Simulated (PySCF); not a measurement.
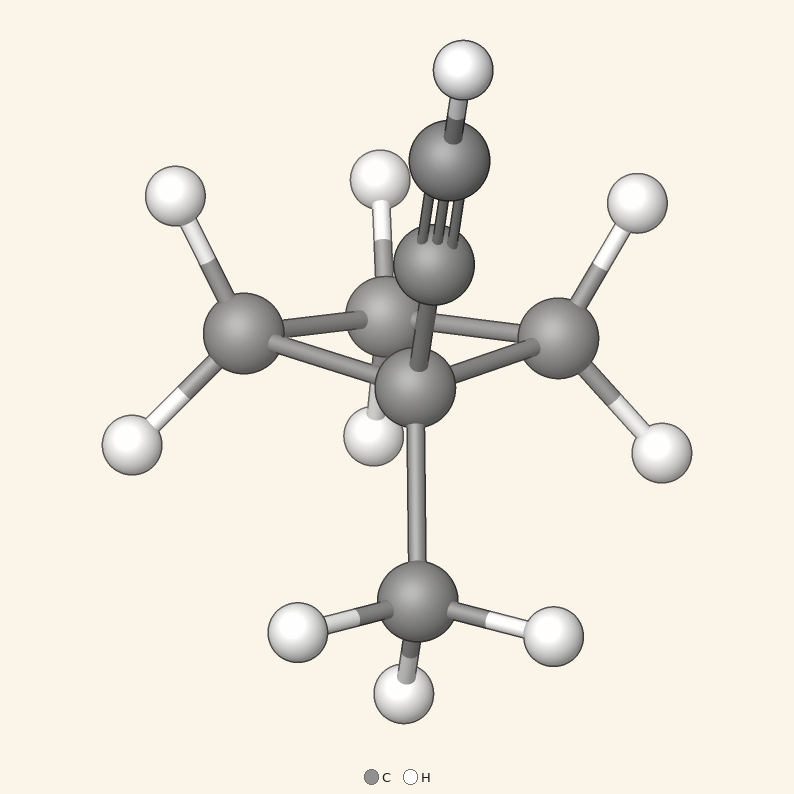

The geometry was computed by an optimisation with GFN2-xTB. No frequency run is at hand to confirm it as a minimum. Properties computed with B3LYP/pcJ-1, gas phase (PySCF 2.14.0).

What does the calculation give?

The species is C7H10 (`C#CC1(C)CCC1`).
- dipole moment: 0.76 D
- HOMO energy (Kohn–Sham orbital): −7.28 eV
- LUMO energy (Kohn–Sham orbital): 1.08 eV
- HOMO–LUMO gap: 8.35 eV

The B3LYP/pcJ-1 indirect spin-spin coupling run behind this (17 atoms in its input) took 68 s (wall time) on one thread (processor not recorded).
